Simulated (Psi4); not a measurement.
# C2ClF3 (chlorotrifluoroethylene) at B3LYP/6-31G(d) (Cartesian functions)

Aim: the energy change on altering one bond length of C2ClF3 (chlorotrifluoroethylene) at B3LYP/6-31G* (Cartesian functions), from 2 runs. 

Program for the calculation: Psi4 1.11.

2 further runs of the same task are left out: 2 set aside as unsound or not needed.

## Step 1: The system as given

C2ClF3: 6 atoms, total charge 0, spin state singlet. As SMILES, `FC(F)=C(F)Cl`. The coordinates come from a PBE0-D4/def2-TZVP relaxation.

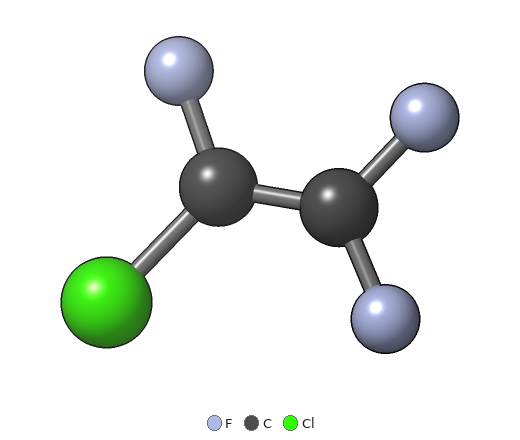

Viewed from a chosen angle; fluorine light blue, carbon dark grey, chlorine green.

## Step 2: Energy and forces at B3LYP/6-31G(d) (Cartesian functions)

Contents of run_ase.py:

```python
import numpy as np
from ase.calculators.psi4 import Psi4
from ase import Atoms

atoms = Atoms(['F', 'C', 'F', 'C', 'F', 'Cl'], positions=[
    [0.754980, -1.638860, 0.121480],
    [-0.084770, -0.642210, 0.238150],
    [-1.171340, -0.974840, 0.883330],
    [0.149100, 0.567290, -0.247440],
    [1.278540, 0.821980, -0.890380],
    [-0.926530, 1.866650, -0.105120],
])
calc = Psi4(atoms=atoms, method='b3lyp', basis='6-31G*', memory='2200MB', num_threads=1, charge=0, multiplicity=1, label='psi4-calc')
calc.psi4.set_options({'puream': False, 'e_convergence': 1e-09, 'd_convergence': 1e-08, 'scf_type': 'pk', 'dft_radial_points': 99, 'dft_spherical_points': 590})
atoms.calc = calc

forces = atoms.get_forces()
print(f'energy: {atoms.get_potential_energy():.6f} eV')
print('forces / eV A^-1')
print(np.round(forces, 5))
```

Command:

```sh
$ python run_ase.py
```

psi4-calc.dat:

```text
[...]
  Running in c1 symmetry.
[...]
  Nuclear repulsion =  295.745276287558966
[...]
  Multiplicity = 1
[...]
  Nalpha       = 28
  Nbeta        = 28
[...]
    Number of basis functions: 94
[...]
   @RKS iter   1:  -835.80948956479892    2.88366e-02   4.03479e-03 DIIS/ADIIS
[...]
   @RKS iter  12:  -835.86159594545757   -2.04636e-12   8.88222e-09 DIIS
[...]
    Orbital Energies [Eh]
    ---------------------
    Doubly Occupied:
       1A   -101.582480     2A    -24.759867     3A    -24.757419
       4A    -24.742443     5A    -10.374250     6A    -10.336696
       7A     -9.499737     8A     -7.264049     9A     -7.253561
      10A     -7.253425    11A     -1.312258    12A     -1.263149
      13A     -1.250991    14A     -0.909984    15A     -0.783915
      16A     -0.651684    17A     -0.604155    18A     -0.591184
      19A     -0.549686    20A     -0.521636    21A     -0.488820
      22A     -0.473575    23A     -0.461451    24A     -0.443885
      25A     -0.418812    26A     -0.373070    27A     -0.351703
      28A     -0.251811
[...]
  @RKS Final Energy:  -835.86159594545757
   => Energetics <=
    Nuclear Repulsion Energy =            295.7452762875589656
    One-Electron Energy =               -1743.4975714635606892
    Two-Electron Energy =                 668.7956467000947214
    DFT Exchange-Correlation Energy =     -56.9049474695505211
    Empirical Dispersion Energy =           0.0000000000000000
    VV10 Nonlocal Energy =                  0.0000000000000000
    Total Energy =                       -835.8615959454575659
[...]
 Multipole Moments:
 ------------------------------------------------------------------------------------
     Multipole            Electronic (a.u.)      Nuclear  (a.u.)        Total (a.u.)
 ------------------------------------------------------------------------------------
 L = 1.  Multiply by 2.5417464519 to convert [e a0] to [Debye]
 Dipole X            :          0.3610937           -0.4576464           -0.0965527
 Dipole Y            :         -1.0062383            0.9612407           -0.0449976
 Dipole Z            :          0.1258779           -0.0638291            0.0620488
 Magnitude           :                                                    0.1232772
[...]
  -Total Gradient:
     Atom            X                  Y                   Z
    ------   -----------------  -----------------  -----------------
       1       -0.010173012522     0.009964982402     0.002052590142
       2       -0.001174482314    -0.003467265623     0.001647368105
       3        0.012750154712     0.002469725777    -0.007135257396
       4       -0.000784470314     0.005967701375    -0.001421184711
       5       -0.010930350304    -0.002204880982     0.006140953077
       6        0.010295506624    -0.012713528525    -0.001281209229
[...]
```

Standard output:

```text
energy: -22744.952550 eV
forces / eV A^-1
[[ 0.52312 -0.51242 -0.10555]
 [ 0.06039  0.17829 -0.08471]
 [-0.65564 -0.127    0.36691]
 [ 0.04034 -0.30687  0.07308]
 [ 0.56206  0.11338 -0.31578]
 [-0.52942  0.65376  0.06588]]
```

Run time: 12 s. Hardware: 1 thread of AMD EPYC 9R45 (Zen 5), shared host; peak memory 1.1 GiB.

## Step 3: The distorted shape: a single-point energy at B3LYP/6-31G(d) (Cartesian functions)

Contents of job.py:

```python
import psi4

psi4.set_memory('2200 MB')
psi4.set_num_threads(1)
psi4.set_output_file('output.dat', False)

molecule = psi4.geometry("""
0 1
F      0.585555    -1.677065     0.217926
C     -0.254195    -0.680415     0.334596
F     -1.340765    -1.013045     0.979776
C     -0.020325     0.529085    -0.150994
F      1.278540     0.821980    -0.890380
Cl    -1.095955     1.828445    -0.008674
symmetry c1
""")

psi4.set_options({
    'reference': 'rks',
    'puream': False,
    'e_convergence': 1e-09,
    'd_convergence': 1e-08,
    'scf_type': 'pk',
    'dft_radial_points': 99,
    'dft_spherical_points': 590,
})

e, wfn = psi4.energy('b3lyp/6-31G*', molecule=molecule, return_wfn=True)
print(f'total energy {e:.8f} hartree = {e * 27.211386:.5f} eV')
for k, v in sorted(psi4.core.scalar_variables().items()):
    print(f'{k:45s} {v:18.10f}')
```

Command:

```sh
$ python job.py
```

output.dat:

```text
[...]
  Running in c1 symmetry.
[...]
  Nuclear repulsion =  288.950452344180235
[...]
  Multiplicity = 1
[...]
  Nalpha       = 28
  Nbeta        = 28
[...]
    Number of basis functions: 94
[...]
   @RKS iter   1:  -835.78963816275336   -1.86994e-01   4.10234e-03 ADIIS/DIIS
[...]
   @RKS iter  13:  -835.84329794921996    2.38742e-12   1.79228e-09 DIIS
[...]
    Orbital Energies [Eh]
    ---------------------
    Doubly Occupied:
       1A   -101.594045     2A    -24.773148     3A    -24.765366
       4A    -24.713329     5A    -10.391780     6A    -10.343709
       7A     -9.510545     8A     -7.275082     9A     -7.264482
      10A     -7.264054    11A     -1.322089    12A     -1.262188
      13A     -1.174673    14A     -0.919703    15A     -0.790696
      16A     -0.656349    17A     -0.608579    18A     -0.559792
      19A     -0.555199    20A     -0.496886    21A     -0.473026
      22A     -0.470659    23A     -0.450403    24A     -0.439570
      25A     -0.401682    26A     -0.377387    27A     -0.357292
      28A     -0.266360
[...]
  @RKS Final Energy:  -835.84329794921996
   => Energetics <=
    Nuclear Repulsion Energy =            288.9504523441802348
    One-Electron Energy =               -1730.0155684985293192
    Two-Electron Energy =                 662.0530644057272411
    DFT Exchange-Correlation Energy =     -56.8312462005980237
    Empirical Dispersion Energy =           0.0000000000000000
    VV10 Nonlocal Energy =                  0.0000000000000000
    Total Energy =                       -835.8432979492199593
[...]
 Multipole Moments:
 ------------------------------------------------------------------------------------
     Multipole            Electronic (a.u.)      Nuclear  (a.u.)        Total (a.u.)
 ------------------------------------------------------------------------------------
 L = 1.  Multiply by 2.5417464519 to convert [e a0] to [Debye]
 Dipole X            :          0.1255826           -0.5135108           -0.3879282
 Dipole Y            :         -1.0732395            0.9486434           -0.1245960
 Dipole Z            :          0.2641637           -0.0320281            0.2321356
 Magnitude           :                                                    0.4689344
[...]
```

Standard output:

```text
total energy -835.84329795 hartree = -22744.45462 eV
CURRENT ENERGY                                   -835.8432979492
CURRENT REFERENCE ENERGY                         -835.8432979492
DD SOLVATION ENERGY                                 0.0000000000
DFT FUNCTIONAL TOTAL ENERGY                      -835.8432979492
DFT TOTAL ENERGY                                 -835.8432979492
DFT VV10 ENERGY                                     0.0000000000
DFT XC ENERGY                                     -56.8312462006
GRID ELECTRONS ALPHA                               27.9999999888
GRID ELECTRONS BETA                                27.9999999888
GRID ELECTRONS TOTAL                               55.9999999776
NUCLEAR REPULSION ENERGY                          288.9504523442
ONE-ELECTRON ENERGY                             -1730.0155684985
PCM POLARIZATION ENERGY                             0.0000000000
PE ENERGY                                           0.0000000000
SCF ITERATION ENERGY                             -835.8432979492
SCF ITERATIONS                                     13.0000000000
SCF TOTAL ENERGY                                 -835.8432979492
TWO-ELECTRON ENERGY                               662.0530644057
XC GRID RADIAL POINTS                              99.0000000000
XC GRID SPHERICAL POINTS                          590.0000000000
XC GRID TOTAL POINTS                           328892.0000000000
```

Wall time 9.9 s (1 thread of AMD EPYC 9R45 (Zen 5), shared host); peak memory 1.1 GiB.

## Step 4: What came out

At B3LYP/6-31G* (Cartesian functions):

```
                                                         quantity          value
                                        first shape: total energy  -835.86160 Eh
                                       first shape: dipole moment         0.31 D
                                         first shape: HOMO energy       -6.85 eV
                                         first shape: LUMO energy        0.47 eV
                                       first shape: HOMO–LUMO gap        7.32 eV
                            first shape: largest force on an atom     0.844 eV/Å
                                    distorted shape: total energy  -835.84330 Eh
                                   distorted shape: dipole moment         1.19 D
                                     distorted shape: HOMO energy       -7.25 eV
                                     distorted shape: LUMO energy       -0.19 eV
                                   distorted shape: HOMO–LUMO gap        7.06 eV
energy change with the C4–F5 bond stretched from 1.324 to 1.523 Å       0.498 eV
```

In words: With the C4–F5 bond stretched from 1.324 to 1.523 Å the energy rises by 0.50 eV (11.5 kcal/mol). The first shape isn't relaxed at this level, so the change isn't measured from a minimum. The largest force (first shape) is 0.84 eV/Å: the shape isn't a stationary point for this species at this level.
